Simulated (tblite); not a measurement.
**C4H11N: geometry relaxation**

- system: C4H11N, SMILES CCCCN
- method: GFN2-xTB geometry optimisation, gas phase (tblite 0.8.0)

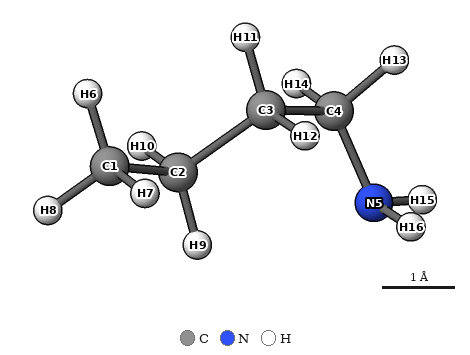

*The input geometry (ball-and-stick view, seen at a tilt; atoms are numbered from 1 in the order of the input).*

Bond lengths as drawn: C–C 1.54 to 1.55 Å, C–H 1.07 to 1.13 Å, C–N 1.43 Å and H–N 1.02 to 1.03 Å.

Key numbers

```tsv
quantity	value
outcome	converged
total energy	−464.8174 eV
hardware	1 CPU thread, shared host
peak memory	0.19 GiB
```

Input file
```
{"job": {"kind": "relax", "xc": "GFN2-xTB", "basis": "xTB"}, "charge": 0, "multiplicity": 1}
C      2.280300     0.087300    -0.139300
C      0.760900     0.030900    -0.441600
C     -0.004200    -0.328200     0.848000
C     -1.525100    -0.453900     0.569100
N     -2.129700     0.778800     0.159300
H      2.627600    -0.866700     0.230700
H      2.485100     0.869300     0.601000
H      2.824300     0.348100    -1.043600
H      0.452300     0.978400    -0.826700
H      0.579600    -0.738700    -1.183600
H      0.345200    -1.269300     1.252200
H      0.142400     0.440600     1.609500
H     -2.025200    -0.792700     1.529400
H     -1.692000    -1.243000    -0.175200
H     -3.141400     0.675500     0.057500
H     -1.995300     1.501600     0.880000
```

The first line tells a small driver script what to run in tblite; the rest is the geometry in Å.

Launched with:
```bash
OMP_NUM_THREADS=1 python <driver script> task.json out
```

What the program printed
```
step      E/eV     max force
  0    -464.70710    1.602
  1    -464.77962    0.355
  2    -464.78725    0.310
  3    -464.79752    0.248
  4    -464.80133    0.154
  5    -464.80474    0.115
  6    -464.80680    0.109
  7    -464.80846    0.089
  8    -464.80919    0.062
  9    -464.80964    0.057
 10    -464.81011    0.053
 11    -464.81069    0.074
 12    -464.81122    0.072
 13    -464.81163    0.056
 14    -464.81202    0.052
 15    -464.81249    0.073
 16    -464.81301    0.082
 17    -464.81350    0.059
 18    -464.81389    0.052
 19    -464.81417    0.047
 20    -464.81437    0.036
 21    -464.81452    0.032
 22    -464.81462    0.024
 23    -464.81472    0.029
 24    -464.81487    0.034
 25    -464.81504    0.041
 26    -464.81523    0.036
 27    -464.81540    0.040
 28    -464.81555    0.040
 29    -464.81571    0.041
 30    -464.81588    0.040
 31    -464.81603    0.027
 32    -464.81614    0.024
 33    -464.81622    0.026
 34    -464.81628    0.022
 35    -464.81633    0.014
 36    -464.81638    0.016
 37    -464.81643    0.019
 38    -464.81648    0.022
 39    -464.81654    0.018
 40    -464.81660    0.015
 41    -464.81665    0.015
 42    -464.81670    0.017
 43    -464.81675    0.020
 44    -464.81681    0.017
 45    -464.81688    0.021
 46    -464.81694    0.021
 47    -464.81700    0.021
 48    -464.81705    0.018
 49    -464.81710    0.019
 50    -464.81715    0.017
 51    -464.81719    0.017
 52    -464.81722    0.017
 53    -464.81726    0.017
 54    -464.81730    0.018
 55    -464.81734    0.017
 56    -464.81737    0.012
 57    -464.81739    0.009
```

Trajectory as extended XYZ (Å, eV, eV/Å), 14 of the 58 frames kept, from step=0 to step=57
```
16
Properties=species:S:1:pos:R:3:forces:R:3 step=0 energy=-464.70710
C     2.2803    0.0873   -0.1393   -0.6080   0.4870  -0.1820
C     0.7609    0.0309   -0.4416    0.9610  -0.6550   1.0880
C    -0.0042   -0.3282    0.8480   -0.8100   0.4970  -0.7180
C    -1.5251   -0.4539    0.5691    0.0860  -0.7650   1.4050
N    -2.1297    0.7788    0.1593   -0.2810   1.0260  -0.2210
H     2.6276   -0.8667    0.2307    0.0970  -0.1020   0.0750
H     2.4851    0.8693    0.6010   -0.0520  -0.2790  -0.0970
H     2.8243    0.3481   -1.0436    0.0510  -0.0950  -0.0210
H     0.4523    0.9784   -0.8267   -0.3770   0.5200  -0.1650
H     0.5796   -0.7387   -1.1836   -0.0770  -0.0850  -0.1560
H     0.3452   -1.2693    1.2522    0.1150  -0.2210  -0.0030
H     0.1424    0.4406    1.6095    0.0770   0.0480  -0.0780
H    -2.0252   -0.7927    1.5294    0.4760  -0.1950  -0.4770
H    -1.6920   -1.2430   -0.1752   -0.0330   0.2970  -0.0320
H    -3.1414    0.6755    0.0575    0.3090  -0.0880  -0.0640
H    -1.9953    1.5016    0.8800    0.0680  -0.3910  -0.3550
16
Properties=species:S:1:pos:R:3:forces:R:3 step=4 energy=-464.80133
C     2.2688    0.0937   -0.1413   -0.0480   0.0220  -0.0090
C     0.7713    0.0237   -0.4199   -0.0660  -0.0510  -0.0170
C    -0.0278   -0.3214    0.8393    0.1360   0.0660  -0.0310
C    -1.5305   -0.4600    0.6002    0.0860   0.0020  -0.0520
N    -2.1239    0.7910    0.1474   -0.0220   0.0190   0.1260
H     2.6326   -0.8590    0.2320    0.0300  -0.0620   0.0320
H     2.4823    0.8565    0.6020    0.0090   0.0350   0.0600
H     2.8219    0.3405   -1.0451   -0.0480  -0.0160  -0.0140
H     0.4341    0.9781   -0.8204   -0.1030   0.0480   0.0310
H     0.5804   -0.7358   -1.1809   -0.0100  -0.0180   0.0070
H     0.3439   -1.2648    1.2430   -0.0140  -0.0630   0.0170
H     0.1455    0.4447    1.5973   -0.0020   0.0780   0.0140
H    -2.0010   -0.8211    1.5271    0.0080  -0.1050   0.1130
H    -1.6972   -1.2140   -0.1713   -0.0620  -0.0070  -0.1020
H    -3.1285    0.6706    0.0486    0.0630   0.0090  -0.0920
H    -1.9872    1.4952    0.8688    0.0430   0.0420  -0.0830
16
Properties=species:S:1:pos:R:3:forces:R:3 step=9 energy=-464.80964
C     2.2637    0.0946   -0.1390   -0.0210   0.0070  -0.0130
C     0.7659    0.0237   -0.4206   -0.0230  -0.0150   0.0230
C    -0.0220   -0.3200    0.8415   -0.0130  -0.0240   0.0030
C    -1.5253   -0.4646    0.6044   -0.0040   0.0180  -0.0140
N    -2.1169    0.7876    0.1585    0.0260   0.0130  -0.0110
H     2.6330   -0.8593    0.2346   -0.0390   0.0080  -0.0050
H     2.4804    0.8561    0.6077   -0.0140   0.0050  -0.0160
H     2.8113    0.3370   -1.0466   -0.0020   0.0190  -0.0010
H     0.4123    0.9790   -0.8117    0.0020  -0.0300   0.0060
H     0.5771   -0.7388   -1.1798   -0.0110   0.0200   0.0120
H     0.3430   -1.2676    1.2442    0.0360   0.0160   0.0410
H     0.1473    0.4564    1.5936   -0.0040  -0.0380  -0.0140
H    -1.9857   -0.8444    1.5349   -0.0010  -0.0140  -0.0150
H    -1.7059   -1.2030   -0.1832    0.0300  -0.0030   0.0150
H    -3.1168    0.6721    0.0291    0.0370   0.0260  -0.0120
H    -1.9767    1.5090    0.8592    0.0020  -0.0060   0.0040
16
Properties=species:S:1:pos:R:3:forces:R:3 step=13 energy=-464.81163
C     2.2573    0.0967   -0.1407   -0.0020   0.0040  -0.0060
C     0.7607    0.0208   -0.4176   -0.0010  -0.0010  -0.0190
C    -0.0215   -0.3267    0.8450    0.0240   0.0200   0.0130
C    -1.5229   -0.4668    0.6038    0.0130  -0.0040   0.0130
N    -2.1059    0.7902    0.1601    0.0240   0.0040  -0.0320
H     2.6213   -0.8581    0.2337    0.0170   0.0020  -0.0040
H     2.4748    0.8588    0.6046   -0.0180   0.0060   0.0060
H     2.8053    0.3419   -1.0474   -0.0070  -0.0060  -0.0100
H     0.4035    0.9737   -0.8075   -0.0240   0.0150   0.0070
H     0.5710   -0.7381   -1.1784   -0.0060  -0.0270  -0.0080
H     0.3530   -1.2664    1.2580   -0.0100  -0.0120  -0.0120
H     0.1467    0.4521    1.5920   -0.0050   0.0240   0.0380
H    -1.9825   -0.8527    1.5308   -0.0510   0.0040   0.0100
H    -1.7003   -1.2032   -0.1860    0.0080   0.0090  -0.0040
H    -3.1041    0.6813    0.0170    0.0150   0.0100  -0.0110
H    -1.9714    1.5145    0.8591    0.0220  -0.0480   0.0190
16
Properties=species:S:1:pos:R:3:forces:R:3 step=18 energy=-464.81389
C     2.2496    0.1003   -0.1451   -0.0100   0.0020  -0.0040
C     0.7530    0.0179   -0.4169   -0.0160  -0.0020   0.0350
C    -0.0177   -0.3291    0.8551   -0.0220  -0.0040  -0.0070
C    -1.5180   -0.4709    0.6061   -0.0090   0.0050  -0.0210
N    -2.0839    0.7917    0.1547   -0.0090   0.0030   0.0330
H     2.6149   -0.8539    0.2299    0.0310   0.0110  -0.0040
H     2.4609    0.8636    0.6011    0.0070   0.0000  -0.0080
H     2.7961    0.3460   -1.0523   -0.0060   0.0020  -0.0060
H     0.3854    0.9702   -0.8011    0.0020  -0.0220  -0.0060
H     0.5614   -0.7446   -1.1763   -0.0020   0.0250   0.0450
H     0.3605   -1.2673    1.2688   -0.0160   0.0040  -0.0160
H     0.1455    0.4533    1.6021    0.0080  -0.0190  -0.0220
H    -1.9969   -0.8558    1.5248    0.0010   0.0190  -0.0050
H    -1.6887   -1.2019   -0.1892    0.0060  -0.0250  -0.0020
H    -3.0815    0.6952   -0.0023    0.0150  -0.0100  -0.0220
H    -1.9558    1.5034    0.8672    0.0200   0.0120   0.0090
16
Properties=species:S:1:pos:R:3:forces:R:3 step=22 energy=-464.81462
C     2.2467    0.1018   -0.1464    0.0120   0.0050   0.0060
C     0.7496    0.0173   -0.4126    0.0120  -0.0020  -0.0080
C    -0.0194   -0.3307    0.8580    0.0030  -0.0090   0.0040
C    -1.5181   -0.4723    0.6050   -0.0030   0.0010   0.0070
N    -2.0772    0.7930    0.1564    0.0060   0.0070  -0.0170
H     2.6186   -0.8503    0.2278    0.0110   0.0060  -0.0020
H     2.4579    0.8656    0.5988    0.0170   0.0120  -0.0020
H     2.7911    0.3476   -1.0551   -0.0160   0.0100  -0.0070
H     0.3791    0.9666   -0.7998    0.0040   0.0040   0.0030
H     0.5573   -0.7451   -1.1694   -0.0050  -0.0230  -0.0030
H     0.3598   -1.2684    1.2697   -0.0090  -0.0200   0.0030
H     0.1460    0.4515    1.6033   -0.0070  -0.0060   0.0110
H    -2.0017   -0.8541    1.5221    0.0040  -0.0060   0.0020
H    -1.6846   -1.2049   -0.1905   -0.0100   0.0040   0.0080
H    -3.0724    0.6986   -0.0125   -0.0040   0.0140  -0.0030
H    -1.9477    1.5016    0.8717   -0.0130   0.0020  -0.0010
16
Properties=species:S:1:pos:R:3:forces:R:3 step=26 energy=-464.81523
C     2.2472    0.1055   -0.1467   -0.0030   0.0010  -0.0140
C     0.7493    0.0145   -0.4091   -0.0070  -0.0130   0.0140
C    -0.0200   -0.3354    0.8611   -0.0100  -0.0020   0.0120
C    -1.5190   -0.4719    0.6049    0.0030  -0.0070   0.0050
N    -2.0705    0.7968    0.1535   -0.0030  -0.0270   0.0240
H     2.6275   -0.8443    0.2252   -0.0010   0.0100  -0.0020
H     2.4619    0.8720    0.5955   -0.0090  -0.0040  -0.0130
H     2.7812    0.3534   -1.0606    0.0120   0.0090  -0.0090
H     0.3761    0.9630   -0.7976    0.0040  -0.0190   0.0110
H     0.5532   -0.7518   -1.1620    0.0320   0.0050  -0.0090
H     0.3548   -1.2764    1.2707   -0.0030   0.0070  -0.0010
H     0.1440    0.4457    1.6078    0.0060  -0.0130   0.0190
H    -2.0053   -0.8539    1.5212    0.0010   0.0210  -0.0100
H    -1.6851   -1.2066   -0.1888   -0.0160   0.0200  -0.0050
H    -3.0652    0.7068   -0.0231    0.0070   0.0090  -0.0040
H    -1.9454    1.5006    0.8748   -0.0120   0.0040  -0.0170
16
Properties=species:S:1:pos:R:3:forces:R:3 step=31 energy=-464.81603
C     2.2472    0.1111   -0.1513    0.0130   0.0020   0.0110
C     0.7485    0.0073   -0.4015    0.0120   0.0100  -0.0140
C    -0.0213   -0.3431    0.8680    0.0010  -0.0140  -0.0030
C    -1.5204   -0.4724    0.6064   -0.0110   0.0100   0.0060
N    -2.0624    0.7986    0.1535    0.0010   0.0230  -0.0140
H     2.6393   -0.8337    0.2202    0.0050  -0.0060  -0.0070
H     2.4629    0.8803    0.5870   -0.0130   0.0140   0.0050
H     2.7711    0.3637   -1.0703    0.0010  -0.0080   0.0040
H     0.3708    0.9525   -0.7908   -0.0230   0.0110  -0.0040
H     0.5585   -0.7597   -1.1548    0.0050  -0.0120  -0.0050
H     0.3483   -1.2870    1.2737    0.0050  -0.0160   0.0090
H     0.1437    0.4329    1.6201    0.0080  -0.0090  -0.0050
H    -2.0116   -0.8500    1.5211   -0.0070   0.0010   0.0020
H    -1.6909   -1.2033   -0.1897    0.0030   0.0030   0.0060
H    -3.0541    0.7183   -0.0400   -0.0080  -0.0220  -0.0020
H    -1.9447    1.5024    0.8749    0.0060   0.0140   0.0110
16
Properties=species:S:1:pos:R:3:forces:R:3 step=35 energy=-464.81633
C     2.2486    0.1136   -0.1517   -0.0130   0.0040   0.0000
C     0.7494    0.0053   -0.4004   -0.0090  -0.0090   0.0020
C    -0.0213   -0.3477    0.8693    0.0060   0.0010  -0.0040
C    -1.5218   -0.4705    0.6074    0.0130   0.0020  -0.0020
N    -2.0605    0.8022    0.1525    0.0040  -0.0070   0.0070
H     2.6450   -0.8306    0.2175   -0.0040   0.0090   0.0060
H     2.4613    0.8854    0.5849    0.0000   0.0000   0.0050
H     2.7689    0.3660   -1.0728    0.0030   0.0020   0.0080
H     0.3660    0.9494   -0.7890   -0.0030  -0.0130   0.0000
H     0.5630   -0.7635   -1.1532   -0.0030   0.0010  -0.0010
H     0.3460   -1.2931    1.2752   -0.0060  -0.0030  -0.0120
H     0.1456    0.4259    1.6235    0.0100  -0.0020  -0.0080
H    -2.0153   -0.8470    1.5216    0.0010   0.0100  -0.0050
H    -1.6935   -1.2011   -0.1887   -0.0010   0.0020   0.0040
H    -3.0517    0.7183   -0.0450    0.0100   0.0040   0.0090
H    -1.9448    1.5054    0.8756   -0.0090  -0.0010  -0.0070
16
Properties=species:S:1:pos:R:3:forces:R:3 step=39 energy=-464.81654
C     2.2467    0.1169   -0.1518    0.0070  -0.0020   0.0000
C     0.7482    0.0017   -0.3997    0.0080   0.0020  -0.0060
C    -0.0202   -0.3522    0.8702   -0.0040  -0.0010   0.0020
C    -1.5204   -0.4689    0.6083   -0.0130  -0.0020   0.0020
N    -2.0560    0.8043    0.1525    0.0000   0.0100  -0.0110
H     2.6476   -0.8253    0.2172   -0.0070   0.0020   0.0150
H     2.4586    0.8897    0.5842   -0.0100  -0.0030  -0.0010
H     2.7670    0.3692   -1.0728   -0.0020   0.0120  -0.0010
H     0.3594    0.9436   -0.7876    0.0010   0.0000  -0.0080
H     0.5647   -0.7675   -1.1524   -0.0030  -0.0070  -0.0030
H     0.3434   -1.2997    1.2737    0.0020  -0.0070  -0.0080
H     0.1505    0.4199    1.6245    0.0100   0.0030   0.0050
H    -2.0180   -0.8426    1.5207    0.0070  -0.0020   0.0170
H    -1.6948   -1.1990   -0.1873    0.0020  -0.0070  -0.0080
H    -3.0460    0.7198   -0.0484   -0.0080   0.0020  -0.0040
H    -1.9458    1.5081    0.8754    0.0090   0.0020   0.0080
16
Properties=species:S:1:pos:R:3:forces:R:3 step=44 energy=-464.81681
C     2.2459    0.1198   -0.1512   -0.0150   0.0040   0.0020
C     0.7480   -0.0023   -0.4017   -0.0070  -0.0030  -0.0010
C    -0.0195   -0.3567    0.8693    0.0100   0.0040  -0.0120
C    -1.5211   -0.4668    0.6095    0.0140   0.0020  -0.0010
N    -2.0535    0.8077    0.1515   -0.0040  -0.0080   0.0130
H     2.6483   -0.8198    0.2229    0.0040   0.0040  -0.0090
H     2.4515    0.8941    0.5849   -0.0090   0.0060   0.0010
H     2.7664    0.3760   -1.0713    0.0010  -0.0100   0.0110
H     0.3543    0.9371   -0.7908    0.0100  -0.0020  -0.0080
H     0.5669   -0.7739   -1.1532    0.0080   0.0030   0.0060
H     0.3402   -1.3085    1.2672   -0.0010   0.0080  -0.0020
H     0.1598    0.4124    1.6254   -0.0100  -0.0130  -0.0030
H    -2.0172   -0.8365    1.5246   -0.0010  -0.0040  -0.0010
H    -1.6967   -1.1978   -0.1856   -0.0090   0.0030   0.0120
H    -3.0436    0.7223   -0.0507    0.0040   0.0130  -0.0020
H    -1.9450    1.5108    0.8760    0.0070  -0.0060  -0.0060
16
Properties=species:S:1:pos:R:3:forces:R:3 step=48 energy=-464.81705
C     2.2427    0.1240   -0.1501    0.0080   0.0030   0.0030
C     0.7468   -0.0065   -0.4036    0.0050   0.0020  -0.0020
C    -0.0183   -0.3617    0.8673   -0.0110  -0.0050   0.0070
C    -1.5206   -0.4651    0.6116   -0.0150  -0.0090   0.0010
N    -2.0499    0.8097    0.1526    0.0130   0.0070  -0.0070
H     2.6505   -0.8125    0.2260    0.0000   0.0050  -0.0020
H     2.4410    0.9011    0.5850   -0.0020   0.0040   0.0030
H     2.7646    0.3814   -1.0687    0.0050  -0.0040  -0.0010
H     0.3503    0.9303   -0.7959    0.0000  -0.0010  -0.0060
H     0.5707   -0.7812   -1.1525    0.0030  -0.0030  -0.0080
H     0.3375   -1.3164    1.2612    0.0050  -0.0040  -0.0040
H     0.1661    0.4015    1.6273   -0.0080   0.0120   0.0010
H    -2.0163   -0.8323    1.5279   -0.0010  -0.0040   0.0050
H    -1.7009   -1.1962   -0.1815   -0.0110  -0.0140  -0.0050
H    -3.0389    0.7293   -0.0563    0.0070   0.0010   0.0110
H    -1.9406    1.5125    0.8765    0.0020   0.0100   0.0060
16
Properties=species:S:1:pos:R:3:forces:R:3 step=53 energy=-464.81726
C     2.2414    0.1280   -0.1486   -0.0050  -0.0010  -0.0030
C     0.7464   -0.0097   -0.4060    0.0030  -0.0040  -0.0020
C    -0.0193   -0.3662    0.8654    0.0120   0.0000  -0.0120
C    -1.5226   -0.4658    0.6128    0.0100   0.0030  -0.0020
N    -2.0450    0.8120    0.1535   -0.0060  -0.0020   0.0040
H     2.6521   -0.8063    0.2295    0.0010   0.0050   0.0090
H     2.4321    0.9076    0.5862    0.0080  -0.0040  -0.0070
H     2.7658    0.3849   -1.0662   -0.0030   0.0060   0.0060
H     0.3481    0.9248   -0.8025   -0.0050  -0.0060   0.0070
H     0.5754   -0.7868   -1.1541    0.0030   0.0030   0.0030
H     0.3369   -1.3225    1.2550   -0.0010   0.0030   0.0050
H     0.1674    0.3958    1.6268   -0.0090  -0.0040  -0.0120
H    -2.0161   -0.8297    1.5317   -0.0090   0.0020   0.0000
H    -1.7084   -1.1985   -0.1782   -0.0060   0.0060   0.0020
H    -3.0339    0.7354   -0.0562   -0.0040   0.0020   0.0020
H    -1.9355    1.5150    0.8777    0.0120  -0.0080  -0.0010
16
Properties=species:S:1:pos:R:3:forces:R:3 step=57 energy=-464.81739
C     2.2405    0.1310   -0.1480   -0.0010   0.0030   0.0040
C     0.7465   -0.0130   -0.4080   -0.0020  -0.0020   0.0000
C    -0.0192   -0.3706    0.8627   -0.0070  -0.0020   0.0040
C    -1.5233   -0.4663    0.6136   -0.0060  -0.0020  -0.0040
N    -2.0416    0.8132    0.1547   -0.0010   0.0010  -0.0050
H     2.6539   -0.8005    0.2344    0.0010   0.0030  -0.0040
H     2.4275    0.9122    0.5857    0.0010   0.0060   0.0010
H     2.7659    0.3895   -1.0643   -0.0020  -0.0050   0.0020
H     0.3440    0.9191   -0.8055    0.0000   0.0000   0.0030
H     0.5799   -0.7913   -1.1552    0.0020  -0.0060  -0.0050
H     0.3365   -1.3271    1.2521   -0.0020   0.0000   0.0050
H     0.1667    0.3911    1.6240    0.0080   0.0030   0.0010
H    -2.0178   -0.8269    1.5335    0.0070   0.0010  -0.0020
H    -1.7154   -1.1985   -0.1759    0.0020  -0.0020  -0.0090
H    -3.0306    0.7405   -0.0557   -0.0060   0.0030   0.0060
H    -1.9286    1.5155    0.8788    0.0070  -0.0020   0.0010
```

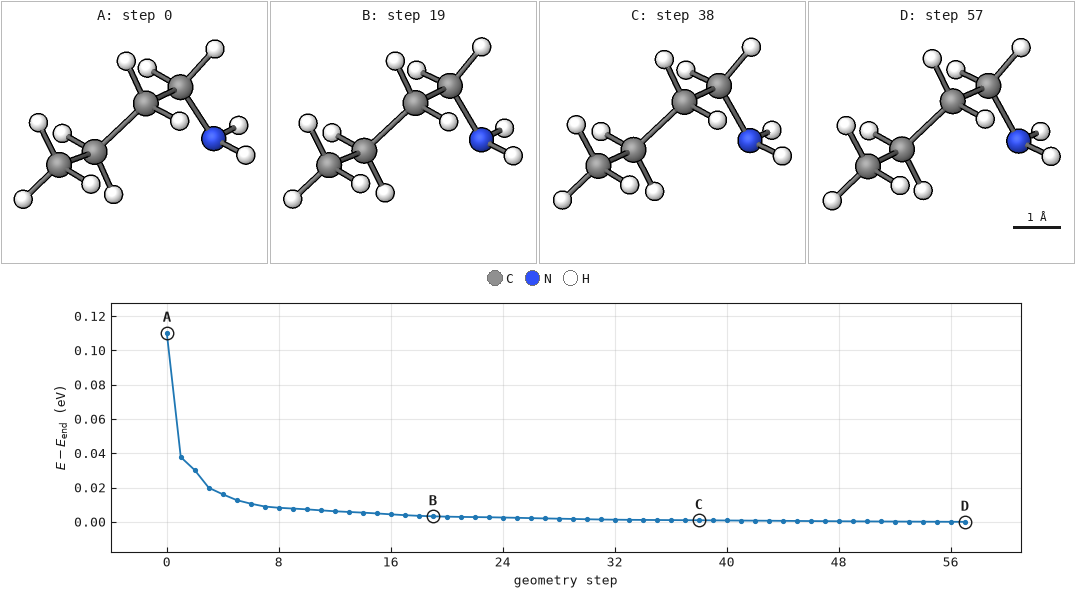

*Frames of the relaxation (ball-and-stick view, seen at a tilt) above the curves, on which the letters mark them (steps are counted from 0).*

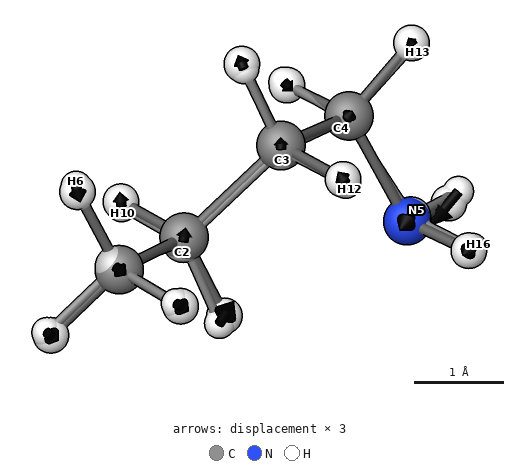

*Start (faint) and end (solid) with the displacements as black arrows, magnified 3 times (ball-and-stick view, seen at a tilt). The two geometries are laid on each other by the best rigid fit.*

Over 57 geometry steps the energy falls by 0.110 eV. The largest force component goes from 1.4 to 0.009 eV/Å. H15 moves most after the best rigid fit: 0.17 Å. By element the largest moves are H 0.17 Å, N 0.09 Å, C 0.06 Å. Among the contacts that change: C4–H13 1.134 → 1.105 Å, C1–C2 1.550 → 1.523 Å, C3–C4 1.551 → 1.528 Å, C2–H9 1.068 → 1.090 Å. Among the angles that change: N5–C4–H13 108.2° → 113.0°, N5–C4–H14 111.1° → 107.4°, C3–C4–N5 113.3° → 110.3°. (Atoms are counted from 1 in the order of the input.)

Time and hardware: the GFN2-xTB geometry optimisation behind this (16 atoms in its input) took 0.47 s of wall time on one thread of Intel Xeon Platinum 8581C. The machine was shared with other jobs, which can slow a run.
